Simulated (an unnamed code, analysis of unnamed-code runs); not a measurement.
**Moving an added electron between Ti sites in TiO2 (P4_2/mnm)**

Aim: the energy barrier that a trapped electron meets when it moves from one Ti atom to another one nearby in TiO2 (P4_2/mnm). The model is a cell of 96 host atoms.

Main program and level: unnamed code; plane-wave PAW DFT, PBEsol+U; relaxation of all atoms of a supercell at fixed charge in a uniform background; PAW set soft_1.

### Step 1. The structure

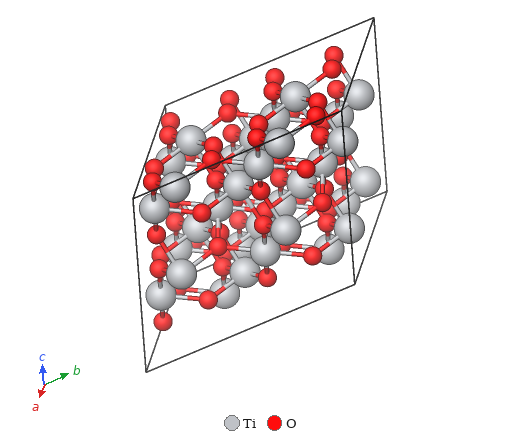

Start, viewed slightly off an axis; titanium light grey, oxygen red.

The cell holds 96 atoms: 32 Ti and 64 O. Cell: a = 10.904 Å, b = 10.904 Å, c = 12.987 Å, α = 53.4°, β = 53.4°, γ = 73.1°. It derives from TiO2 (space group P4_2/mnm). Nearest the centre at fractional (0.438, 0.688, 0.438): O81 at 0.82 Å, Ti28 at 1.78 Å, Ti85 at 1.78 Å, O44 at 2.19 Å, O30 at 2.19 Å, O22 at 2.23 Å, O89 at 2.66 Å, O79 at 2.66 Å.

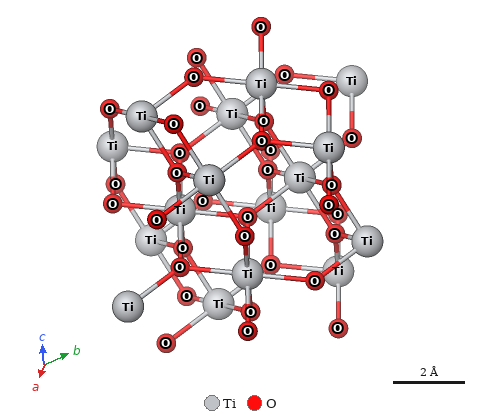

The atoms within 5 Å of the centre.

Hubbard terms: Ti d 5.0 eV. They were chosen, not fitted, to curb self-interaction in the shells named, the trial site's among them. The two sites are Ti85 and Ti28. The cell's shortest repeat is 10.9 Å.

### Step 2. The cell without the carrier

The neutral cell is relaxed first, from small random displacements, so that bond lengths and moments with the carrier can be set beside those of a relaxed cell without it.

Input file neutral.relax/input.yaml:

```yaml
crystal:
  lattice:
    - [0.0, 9.18332862, 5.87840906]
    - [9.18332862, 0.0, 5.87840906]
    - [9.18332862, 9.18332862, 0.0]
  atoms:
    - { symbol: Ti, position: [0.0, 0.0, 0.0] }
    - { symbol: Ti, position: [0.25, 0.25, 0.25] }
[... 1 atom line left out ...]
    - { symbol: Ti, position: [0.375, 0.375, 0.375] }
[... 6 atom lines left out ...]
    - { symbol: O, position: [0.222776, 0.027224, 0.375] }
[... 2 atom lines left out ...]
    - { symbol: Ti, position: [0.25, 0.25, 0.75] }
[... 1 atom line left out ...]
    - { symbol: Ti, position: [0.375, 0.375, 0.875] }
[... 1 atom line left out ...]
    - { symbol: O, position: [0.25, 0.25, 0.902224] }
[... 1 atom line left out ...]
    - { symbol: O, position: [0.25, 0.25, 0.597776] }
[... 1 atom line left out ...]
    - { symbol: O, position: [0.277224, 0.472776, 0.625] }
[... 1 atom line left out ...]
    - { symbol: O, position: [0.472776, 0.277224, 0.625] }
[... 1 atom line left out ...]
    - { symbol: Ti, position: [0.25, 0.75, 0.25] }
[... 1 atom line left out ...]
    - { symbol: Ti, position: [0.375, 0.875, 0.375] }
[... 1 atom line left out ...]
    - { symbol: O, position: [0.25, 0.75, 0.402224] }
[... 2 atom lines left out ...]
    - { symbol: O, position: [0.027224, 0.722776, 0.375] }
    - { symbol: O, position: [0.277224, 0.972776, 0.125] }
    - { symbol: O, position: [0.222776, 0.527224, 0.375] }
    - { symbol: O, position: [0.472776, 0.777224, 0.125] }
[... 1 atom line left out ...]
    - { symbol: Ti, position: [0.25, 0.75, 0.75] }
    - { symbol: Ti, position: [0.125, 0.625, 0.625] }
[... 1 atom line left out ...]
    - { symbol: O, position: [0.0, 0.5, 0.652224] }
[... 1 atom line left out ...]
    - { symbol: O, position: [0.0, 0.5, 0.847776] }
    - { symbol: O, position: [0.25, 0.75, 0.597776] }
    - { symbol: O, position: [0.027224, 0.722776, 0.875] }
    - { symbol: O, position: [0.277224, 0.972776, 0.625] }
    - { symbol: O, position: [0.222776, 0.527224, 0.875] }
    - { symbol: O, position: [0.472776, 0.777224, 0.625] }
    - { symbol: Ti, position: [0.5, 0.0, 0.0] }
[... 1 atom line left out ...]
    - { symbol: Ti, position: [0.625, 0.125, 0.125] }
[... 1 atom line left out ...]
    - { symbol: O, position: [0.5, 0.0, 0.152224] }
[... 1 atom line left out ...]
    - { symbol: O, position: [0.5, 0.0, 0.347776] }
[... 5 atom lines left out ...]
    - { symbol: Ti, position: [0.5, 0.0, 0.5] }
[... 8 atom lines left out ...]
    - { symbol: O, position: [0.777224, 0.472776, 0.625] }
[... 3 atom lines left out ...]
    - { symbol: Ti, position: [0.75, 0.75, 0.25] }
    - { symbol: Ti, position: [0.625, 0.625, 0.125] }
[... 1 atom line left out ...]
    - { symbol: O, position: [0.5, 0.5, 0.152224] }
    - { symbol: O, position: [0.75, 0.75, 0.402224] }
    - { symbol: O, position: [0.5, 0.5, 0.347776] }
    - { symbol: O, position: [0.75, 0.75, 0.097776] }
    - { symbol: O, position: [0.527224, 0.722776, 0.375] }
    - { symbol: O, position: [0.777224, 0.972776, 0.125] }
    - { symbol: O, position: [0.722776, 0.527224, 0.375] }
    - { symbol: O, position: [0.972776, 0.777224, 0.125] }
    - { symbol: Ti, position: [0.5, 0.5, 0.5] }
[... 1 atom line left out ...]
    - { symbol: Ti, position: [0.625, 0.625, 0.625] }
[... 1 atom line left out ...]
    - { symbol: O, position: [0.5, 0.5, 0.652224] }
[... 1 atom line left out ...]
    - { symbol: O, position: [0.5, 0.5, 0.847776] }
[... 4 atom lines left out ...]
    - { symbol: O, position: [0.972776, 0.777224, 0.625] }
basis:
  ecutwfc: 420
  xc_grid: 2
hamiltonian:
  xc: pbesol
  hubbard:
    sites: [{ species: Ti, l: d, u_eff: 5.0 }]
    projectors: ortho-atomic
  pseudopotentials: { kind: paw, paw: { folder: soft_1 }, xc_functional: pbe }
kpoints:
  mp_grid: { grid: [1, 1, 1] }
scf:
  occupations: { method: fermi_dirac, width: 0.01 }
  max_iter: 120
  lower_state_search: "off"
output:
  forces: true
relax:
  f_tol: 0.02
  max_steps: 70
  random_displacement: { amplitude: 0.04, seed: 7356 }
checkpoint:
  write: "../neutral.relax.run"
  compress: false
  write_wavefunctions: true
  write_every: 100000
```

Run with:

```
$ dft run input.yaml --threads 32 --pin off --max-ram 84787MiB --backend cuda --events-out ev --progress --plain --runs-dir out --max-vram 78GiB
```

Numbers of over 12 decimals in the logs are rounded to 6 here.

What it wrote:

```text
[... repeated set-up lines and file paths are left out, and long positions are rounded to six places ...]
Engine: dft, aarch64-unknown-linux-gnu
Pseudopotentials: kind: paw
Pseudopotential: Ti, paw, valence charge 12, recommended cutoff 420 eV (normal), soft_1/Ti.paw
Pseudopotential: O, paw, valence charge 6, recommended cutoff 420 eV (normal), soft_1/O.paw
Functional definition: PBEsol
  exchange = pbesol_x
  correlation = pbesol_c
[...]
Crystal: 96 atoms, lattice volume = 991.494 Å³
Basis set: ecut = 420 eV, 19359 PW (Γ), exchange–correlation on 150×150×180 points (8 copies of the dense FFT grid, shifted against one another)
Bands: 480, of which v1, the nominal top of the filled ones, is band 384 counted from 1 (383 counted from 0)
Symmetry: 1 space group operations
k-points: 1
Non-local potential: Ti, projectors of the file, l = 0: 3, l = 1: 2, l = 2: 3, l = 3: 1
Non-local potential: O, projectors of the file, l = 0: 2, l = 1: 2, l = 2: 1
PAW form: soft (Blöchl's): semilocal exchange-correlation on the pseudo side does not see the compensation charge
PAW frozen core: Ti, regenerated for the run's functional, and the local potential with it (the file was generated under x = pbe(κ = 0.804, μ = 0.219515), c = pbe(β = 0.066725))
PAW frozen core: O, regenerated for the run's functional, and the local potential with it (the file was generated under x = pbe(κ = 0.804, μ = 0.219515), c = pbe(β = 0.066725))
PAW one-centre angular grid: Ti, 590 points (default); XC on 64 Gauss nodes
PAW one-centre angular grid: O, 110 points (default); XC on 64 Gauss nodes
[...]
NSCF: frozen V_eff on 1 k-points
[...]
SCF converged after 7 iterations
Free energy (F): -115061.190458 eV
Harris-Foulkes:  -115061.190458 eV  (|F-HF|=3.23e-9)
Internal energy: -115061.190458 eV  (E = F + TS)
E sigma→0 (E₀):  -115061.190458 eV
Fermi energy:    10.702894 eV
--- Per-component energies (eV) ---
  E_band       = -6305.889159
  E_kinetic    = 19686.418889
  E_local      = -50739.098607  (includes V_loc(G=0)·N_el)
  E_nonlocal   = 5185.382231
  E_hartree    = 19065.584474
  E_xc         = -8250.664244
  E_vxc        = -10495.893321  (∫ρ·V_xc dr)
  E_hubbard    = 125.059264  (on-site DFT+U / exact-exchange correction)
  E_vhub       = 86.653911  (the Hubbard potential's part of the band-sum identity)
  E_paw        = -42495.277612  (= ΣΔE_a)
  E_vpaw       = -8160.567214  (= ΣTr[D̂ρ^β])
  E_aug_tail   = 0.047218  (compensation charges beyond the density's cutoff)
  E_ewald      = -57645.360802
  E_core_change = 6.718731  (= ΣΔE_core)
  E_smearing   = -0.000000  (= −TS)
  E_closure    = 0.000000  (closes the sum)
  Σ components = -115061.190458   (vs F -115061.190458, Δ=0.00e0)
--- Forces (eV/Å), atoms counted from 1 ---
  atom   1  Ti    -0.00018445    -0.00016926     0.00084862
  atom   2  Ti    -0.00041603     0.00022167     0.00030944
  [... 4 atoms left out ...]
  [... 90 more lines of this table ...]
  max |Σ_I F_I| component: 3.06e-5 eV/Å
--- Band table (eV) ---
  k-point 0: bands = ["-48.4581", "-48.4476", "-48.4476", "-48.4476", "-48.4476", "-48.4417", "-48.4417", "-48.4374", "-48.4309", [... rest cut ...]
Occupation matrices written to <dir>
--- Relaxed structure (5 steps of the walk, 5 accepted, 0 SCFs on fresh bases) ---
  F+E_penalty+E_count = -115061.19045784 eV   max|allowed force component| = 1.459e-3 eV/Å
  atoms:
    - { symbol: Ti, position: [-0.000309, -0.000324, 0.000358] }
    - { symbol: Ti, position: [0.249672, 0.249683, 0.250361] }
    [... 4 atoms left out ...]
  [... 90 more lines of this table ...]
```

It took 5 s on 1 × NVIDIA GB200 with 32 threads of Arm Neoverse V2, shared host; peak memory 1.3 GiB; 23 s of CPU time.

The largest displacement from an ideal site is 0.002 Å.

### Step 3. The electron on the first site

The nearest neighbour or neighbours of the site start displaced and the site's starting moment is changed by the carrier's spin, since a carrier doesn't trap itself in the undistorted lattice.

Input file A.relax/input.yaml:

```yaml
crystal:
  lattice:
    - [0.0, 9.18332862, 5.87840906]
    - [9.18332862, 0.0, 5.87840906]
    - [9.18332862, 9.18332862, 0.0]
  atoms:
    - { symbol: Ti, position: [-0.000309, -0.000324, 0.000358] }
    - { symbol: Ti, position: [0.249672, 0.249683, 0.250361] }
[... 1 atom line left out ...]
    - { symbol: Ti, position: [0.374695, 0.374671, 0.375348] }
[... 6 atom lines left out ...]
    - { symbol: O, position: [0.222308, 0.027058, 0.37536] }
[... 2 atom lines left out ...]
    - { symbol: Ti, position: [0.249675, 0.249696, 0.750339] }
[... 1 atom line left out ...]
    - { symbol: Ti, position: [0.374679, 0.374671, 0.875361] }
[... 1 atom line left out ...]
    - { symbol: O, position: [0.249675, 0.249687, 0.902724] }
[... 1 atom line left out ...]
    - { symbol: O, position: [0.249692, 0.249689, 0.597967] }
[... 1 atom line left out ...]
    - { symbol: O, position: [0.265581, 0.470865, 0.631797] }
[... 1 atom line left out ...]
    - { symbol: O, position: [0.470849, 0.265591, 0.631812] }
[... 1 atom line left out ...]
    - { symbol: Ti, position: [0.249682, 0.749677, 0.250345] }
[... 1 atom line left out ...]
    - { symbol: Ti, position: [0.374678, 0.874694, 0.375352] }
[... 1 atom line left out ...]
    - { symbol: O, position: [0.24967, 0.749703, 0.402717] }
[... 2 atom lines left out ...]
    - { symbol: O, position: [0.027058, 0.722304, 0.375347] }
    - { symbol: O, position: [0.277066, 0.972311, 0.125336] }
    - { symbol: O, position: [0.222313, 0.52706, 0.375349] }
    - { symbol: O, position: [0.472311, 0.777051, 0.125358] }
[... 1 atom line left out ...]
    - { symbol: Ti, position: [0.249679, 0.749682, 0.750337] }
    - { symbol: Ti, position: [0.124666, 0.624704, 0.625322] }
[... 1 atom line left out ...]
    - { symbol: O, position: [-0.000323, 0.499689, 0.65272] }
[... 1 atom line left out ...]
    - { symbol: O, position: [-0.000304, 0.49968, 0.847966] }
    - { symbol: O, position: [0.249687, 0.749678, 0.597973] }
    - { symbol: O, position: [0.027053, 0.722313, 0.875343] }
    - { symbol: O, position: [0.277059, 0.972311, 0.625347] }
    - { symbol: O, position: [0.22231, 0.527059, 0.875357] }
    - { symbol: O, position: [0.472306, 0.777051, 0.625356] }
    - { symbol: Ti, position: [0.499692, -0.000328, 0.000359] }
[... 1 atom line left out ...]
    - { symbol: Ti, position: [0.624699, 0.124668, 0.125354] }
[... 1 atom line left out ...]
    - { symbol: O, position: [0.499684, -0.00031, 0.152721] }
[... 1 atom line left out ...]
    - { symbol: O, position: [0.499687, -0.000325, 0.34798] }
[... 2 atom lines left out ...]
    - { symbol: O, position: [0.777061, 0.472309, 0.125342] }
[... 2 atom lines left out ...]
    - { symbol: Ti, position: [0.499679, -0.000315, 0.500365] }
[... 12 atom lines left out ...]
    - { symbol: Ti, position: [0.749689, 0.749684, 0.250347] }
    - { symbol: Ti, position: [0.624686, 0.624678, 0.125352] }
[... 1 atom line left out ...]
    - { symbol: O, position: [0.499673, 0.499695, 0.152722] }
    - { symbol: O, position: [0.749681, 0.749687, 0.402722] }
    - { symbol: O, position: [0.499683, 0.49968, 0.340244] }
    - { symbol: O, position: [0.749681, 0.74969, 0.097972] }
    - { symbol: O, position: [0.52851, 0.733787, 0.368884] }
    - { symbol: O, position: [0.777067, 0.972321, 0.125331] }
    - { symbol: O, position: [0.733783, 0.528522, 0.368878] }
    - { symbol: O, position: [0.972303, 0.777054, 0.125357] }
    - { symbol: Ti, position: [0.499669, 0.499699, 0.500346], spin: 1.0 }
[... 1 atom line left out ...]
    - { symbol: Ti, position: [0.624668, 0.624688, 0.625349] }
[... 1 atom line left out ...]
    - { symbol: O, position: [0.499682, 0.499681, 0.660455] }
[... 1 atom line left out ...]
    - { symbol: O, position: [0.499701, 0.49966, 0.847978] }
[... 4 atom lines left out ...]
    - { symbol: O, position: [0.972291, 0.777058, 0.625369] }
total_charge: -1
basis:
  ecutwfc: 420
  xc_grid: 2
hamiltonian:
  xc: pbesol
  hubbard:
    sites: [{ species: Ti, l: d, u_eff: 5.0 }]
    projectors: ortho-atomic
  pseudopotentials: { kind: paw, paw: { folder: soft_1 }, xc_functional: pbe }
kpoints:
  mp_grid: { grid: [1, 1, 1] }
magnetization:
  spin_polarized: true
  initial_magnetization: 1
  spin_locking: { lock_magnetization: hard }
scf:
  occupations: { method: fermi_dirac, width: 0.01 }
  max_iter: 120
  lower_state_search: "off"
output:
  forces: true
relax:
  f_tol: 0.015
  max_steps: 70
  escape_saddle: false
checkpoint:
  write: "../A.relax.run"
  compress: false
  write_wavefunctions: true
  write_every: 100000
```

What it wrote:

```text
[...]
Warning: at least one further symmetry operation maps every atom of the structure, as the run holds it, onto an atom to within 3.94e-5 (fractional), and is not used: no operation is sought that the atoms, as the run holds them, miss by more than 2.00e-5, [...]
[...]
Crystal: 96 atoms, lattice volume = 991.494 Å³
Basis set: ecut = 420 eV, 19359 PW (Γ), exchange–correlation on 150×150×180 points (8 copies of the dense FFT grid, shifted against one another)
Bands: 481, of which v1, the nominal top of the filled ones, is band 385 counted from 1 (384 counted from 0)
Symmetry: 1 space group operations
[...]
k-points: 1
[...]
Starting moments: Σ|m| = 1 μB on 1 of 96 sites
[...]
SCF iter   1: F=—  HF=-115058.922354 eV  |Δ(HF+E_count)|=         —  Δρ=4.74e-2 (↑4.74e-2 ↓4.74e-2)  dr2=9.22e1  dr2_m=1.79e-1  M=1.000 μB ∫|m|=1.293 μB  Hψ=3060
[...]
spin=Collinear: Resta preconditioning applied to the charge; magnetization (m = ρ↑ − ρ↓) channel mixes plain (no charge-response kernel on spin).
SCF iter   2: F=—  HF=-115047.829789 eV  |Δ(HF+E_count)|=    1.11e1  Δρ=2.33e-2 (↑2.33e-2 ↓2.30e-2)  dr2=1.81e1  dr2_m=9.85e-2  M=1.000 μB ∫|m|=1.296 μB  Hψ=1635
[...]
SCF iter  10: F=-115049.701108 eV  HF=-115049.701110 eV  |Δ(HF+E_count)|=   8.82e-7  Δρ=1.04e-5 (↑1.04e-5 ↓9.76e-6)  dr2=3.15e-6  dr2_m=2.36e-8  M=1.000 μB ∫|m|=1.170 μB  Hψ=2366
SCF 1 converged in 10 iterations: F = -115049.701108 eV  dr2 = 3.15e-6
[...]
relax step   1: F+E_penalty+E_count = -115049.70110849 eV  Δ(F+E_penalty+E_count) = +0.000e0 eV  max|allowed force component| = 1.126e0 eV/Å  Δτ_max = 0.0000 Å  (10 SCF iters, dr2 threshold 5.63e-6 eV, accepted)
[...]
relax step   2: F+E_penalty+E_count = -115049.87952012 eV  Δ(F+E_penalty+E_count) = -1.784e-1 eV  max|allowed force component| = 5.247e-1 eV/Å  Δτ_max = 0.0415 Å  (5 SCF iters, dr2 threshold 7.93e-5 eV, accepted)
relax step   3: F+E_penalty+E_count = -115049.90899355 eV  Δ(F+E_penalty+E_count) = -2.947e-2 eV  max|allowed force component| = 4.365e-1 eV/Å  Δτ_max = 0.0461 Å  (6 SCF iters, dr2 threshold 1.72e-5 eV, accepted)
relax step   4: F+E_penalty+E_count = -115049.92879034 eV  Δ(F+E_penalty+E_count) = -1.980e-2 eV  max|allowed force component| = 5.007e-2 eV/Å  Δτ_max = 0.0146 Å  (5 SCF iters, dr2 threshold 4.14e-5 eV, accepted)
relax step   5: F+E_penalty+E_count = -115049.92952780 eV  Δ(F+E_penalty+E_count) = -7.375e-4 eV  max|allowed force component| = 3.198e-2 eV/Å  Δτ_max = 0.0014 Å  (6 SCF iters, accepted)
relax step   6: F+E_penalty+E_count = -115049.92980778 eV  Δ(F+E_penalty+E_count) = -2.800e-4 eV  max|allowed force component| = 1.906e-2 eV/Å  Δτ_max = 0.0041 Å  (9 SCF iters, accepted)
[...]
SCF iter   1: F=—  HF=-115049.925367 eV  |Δ(HF+E_count)|=         —  Δρ=5.97e-5 (↑5.97e-5 ↓5.95e-5)  dr2=8.50e-5  dr2_m=6.81e-8  M=1.000 μB ∫|m|=1.170 μB  Hψ=2234
[...]
SCF iter   2: F=—  HF=-115049.930024 eV  |Δ(HF+E_count)|=   4.66e-3  Δρ=4.03e-5 (↑4.03e-5 ↓4.02e-5)  dr2=3.87e-5  dr2_m=4.01e-8  M=1.000 μB ∫|m|=1.170 μB  Hψ=1252
[...]
SCF iter   5: F=-115049.930019 eV  HF=-115049.930019 eV  |Δ(HF+E_count)|=   5.61e-8  Δρ=1.61e-6 (↑1.61e-6 ↓1.49e-6)  dr2=8.23e-8  dr2_m=9.36e-10  M=1.000 μB ∫|m|=1.170 μB  Hψ=2810
SCF 7 converged in 5 iterations: F = -115049.930019 eV  dr2 = 8.23e-8
relax step   7: F+E_penalty+E_count = -115049.93001909 eV  Δ(F+E_penalty+E_count) = -2.113e-4 eV  max|allowed force component| = 9.618e-3 eV/Å  Δτ_max = 0.0023 Å  (5 SCF iters, accepted)
[...]
NSCF: frozen V_eff on 1 k-points
[...]
SCF converged after 5 iterations
Magnetization: 1.0000 μB (385.0000 up, 384.0000 down)
Absolute magnetization: 1.1660 μB (∫|ρ↑−ρ↓|, with the PAW one-centre terms)
[...]
Per-site moments (μB) at R_I (Å): [(0.00323007, 0.798079), (0.00102919, 0.796996), (1.5345685373818672e-5, 0.796538), [... 6 left out ...]
Free energy (F): -115049.930019 eV
[...]
Internal energy: -115049.930019 eV  (E = F + TS)
E sigma→0 (E₀):  -115049.930019 eV
Fermi energy:    10.966933 (↑ 10.970980, ↓ 10.704730) eV
[...]
--- Forces (eV/Å), atoms counted from 1 ---
  atom   1  Ti    -0.00001148    -0.00021713    -0.00004846
  atom   2  Ti    -0.00006373    -0.00003645     0.00961799
  [... 4 atoms left out ...]
  [... 90 more lines of this table ...]
  max |Σ_I F_I| component: 5.27e-6 eV/Å
--- Band table (eV) ---
[...]
Occupation matrices written to <dir>
--- Relaxed structure (7 steps of the walk, 7 accepted, 0 SCFs on fresh bases) ---
  F+E_penalty+E_count = -115049.93001909 eV   max|allowed force component| = 9.618e-3 eV/Å
  atoms:
    - { symbol: Ti, position: [-0.000311, -0.000323, 0.000352] }
    - { symbol: Ti, position: [0.249102, 0.249097, 0.250934] }
    [... 4 atoms left out ...]
  [... 90 more lines of this table ...]
```

Run time: 9.2 s. Hardware: 1 × NVIDIA GB200 with 32 threads; peak memory 1.7 GiB.

The steps of the relaxation:

```
step  energy less that of the first step (eV)  largest force component (eV/Å)
   1                                   0.0000                          1.1262
   2                                  -0.1784                          0.5247
   3                                  -0.2079                          0.4365
   4                                  -0.2277                          0.0501
   5                                  -0.2284                          0.0320
   6                                  -0.2287                          0.0191
   7                                  -0.2289                          0.0096
```

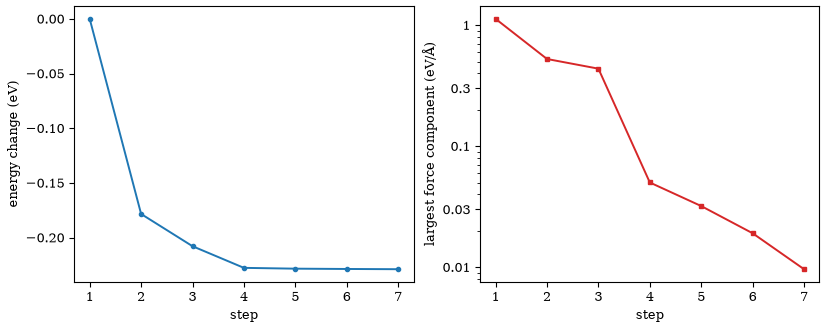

Energy and largest force along the relaxation.

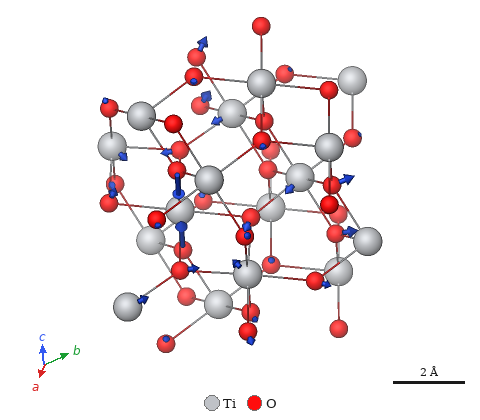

Displacements in the relaxation near the centre, exaggerated; the longest in the cell stands for 0.07 Å.

The atoms that moved most (Å):

```
atom      dx      dy      dz  length
 O79   0.053   0.052   0.000   0.074
 O89  -0.053  -0.052   0.000   0.074
 O55   0.022  -0.013   0.011   0.028
 O29  -0.022   0.013   0.011   0.028
 O43   0.022  -0.013  -0.011   0.028
 O65  -0.022   0.013  -0.011   0.028
 O67  -0.013   0.022  -0.011   0.027
 O41   0.013  -0.021  -0.011   0.027
```

The moves above count from the input, in which the site's nearest neighbours were already displaced; the distances below compare with the cell without the carrier.

Distances from Ti85 without and with the electron:

```
atom  without (Å)  with (Å)
 O81         1.94      2.04
 O22         1.94      2.04
 O24         1.94      2.04
 O83         1.94      2.04
 O89         1.98      2.01
 O79         1.98      2.01
```

The largest changes of the moments are 0.67 μB on Ti85, 0.01 μB on Ti14 and 0.01 μB on Ti74. The largest part sits on the chosen site.

[end of part 1 of 2]

[Logs are printed without paths, hosts, clocks, repeated set-up lines and the standing remarks that a program may print on its own settings, such as how far it seeks lower states.]

[Hosts, paths, dates, database ids (printed as entryN), source tags and the programs' standing remarks are cut or masked in the printed files.]
